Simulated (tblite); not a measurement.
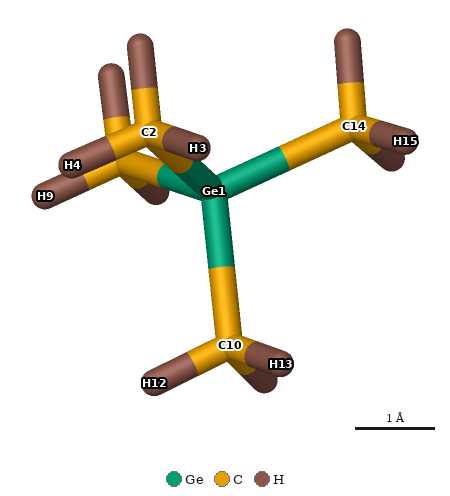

The input geometry (stick view, seen at a tilt; atoms are numbered from 1 in the order of the input). Sticks mark near contacts.

**Single-point calculation of C₄H₁₂Ge**

- system: C₄H₁₂Ge
- method: GFN1-xTB, R-SCC (tblite 0.8.0)

The geometry comes from this level: GFN2-xTB.

**What the program printed**
```
------------------------------------------------------------
  cycle        total energy    energy error   density error
------------------------------------------------------------
      1     -16.35617174780  -1.6581623E+01   5.5299608E-01
      2     -16.29188880496   6.4282943E-02   3.4314248E-01
      3     -15.94222212866   3.4966668E-01   2.9483033E-01
      4     -16.53750707945  -5.9528495E-01   7.4055153E-02
      5     -16.56274316168  -2.5236082E-02   4.9131607E-02
      6     -16.57692021040  -1.4177049E-02   8.4934213E-03
      7     -16.57701697271  -9.6762310E-05   7.3700870E-03
      8     -16.57735807494  -3.4110223E-04   1.4106830E-03
      9     -16.57736985399  -1.1779053E-05   3.6028960E-04
     10     -16.57737066539  -8.1140438E-07   3.5485426E-06
------------------------------------------------------------

 total:                                   0.016 sec
Energy: -16.577371 Eh
Dipole: 0.0060 D
Charges: [ 0.1832 -0.1755  0.0433  0.0433  0.0432 -0.1755  0.0433  0.0432  0.0433
 -0.1757  0.0432  0.0432  0.0432 -0.1756  0.0433  0.0433  0.0433]
```

This output came from the following input.

**Input file (run.py)**
```python
import json
import numpy as np
from ase import Atom, Atoms
from tblite.ase import TBLite
from ase.units import Hartree
from ase.units import Debye

system = Atoms([
    Atom("Ge", (0.001920, -0.000290, -0.000640)),
    Atom("C", (-0.001490, -0.017950, 1.985830)),
    Atom("H", (-1.017130, -0.011660, 2.370360)),
    Atom("H", (0.514110, 0.852140, 2.382090)),
    Atom("H", (0.496780, -0.905390, 2.365050)),
    Atom("C", (1.876740, 0.009440, -0.659670)),
    Atom("H", (1.906090, 0.008520, -1.745080)),
    Atom("H", (2.414070, -0.866220, -0.307180)),
    Atom("H", (2.405050, 0.891120, -0.308870)),
    Atom("C", (-0.939140, 1.625400, -0.650350)),
    Atom("H", (-0.941070, 1.663020, -1.735640)),
    Atom("H", (-0.456490, 2.526220, -0.283080)),
    Atom("H", (-1.970850, 1.634230, -0.311500)),
    Atom("C", (-0.935160, -1.616760, -0.677010)),
    Atom("H", (-1.960150, -1.644810, -0.319230)),
    Atom("H", (-0.436650, -2.521520, -0.342350)),
    Atom("H", (-0.956610, -1.625510, -1.762740)),
])
start = system.get_positions()

system.calc = TBLite(
    method="GFN1-xTB",
    charge=0,
    multiplicity=1,
    electronic_temperature=8000,
)
print(f"Energy: {system.get_potential_energy() / Hartree:.6f} Eh")
print(f"Dipole: {np.linalg.norm(system.get_dipole_moment()) / Debye:.4f} D")
print("Charges:", np.round(system.get_charges(), 4))
json.dump(dict(energy=system.get_potential_energy(), forces=system.get_forces().tolist(), dipole=system.get_dipole_moment().tolist(), charges=system.get_charges().tolist(),
               symbols=system.get_chemical_symbols(), start=start.tolist(), final=system.positions.tolist()), open("results.json", "w"))
```

Launched with:
```bash
python run.py
```

**Summary**

```tsv
quantity	value
outcome	converged
total energy	−16.577371 hartree
largest force	0.425 eV/Å
dipole moment	0.01 D
hardware	1 thread of Intel Xeon @ 2.70GHz, 189 GiB of memory available, shared host
peak memory	0.068 GiB
```

**Remarks**

Settings chosen away from the usual ones: electronic_temperature. These settings are looser than, or depart from, a standard set-up, so the numbers are not reference values for this system.

The tblite run behind this (17 atoms in its input) took 0.31 s of wall time on one thread of Intel Xeon at 2.7 GHz. The machine was shared, so the time is rough.
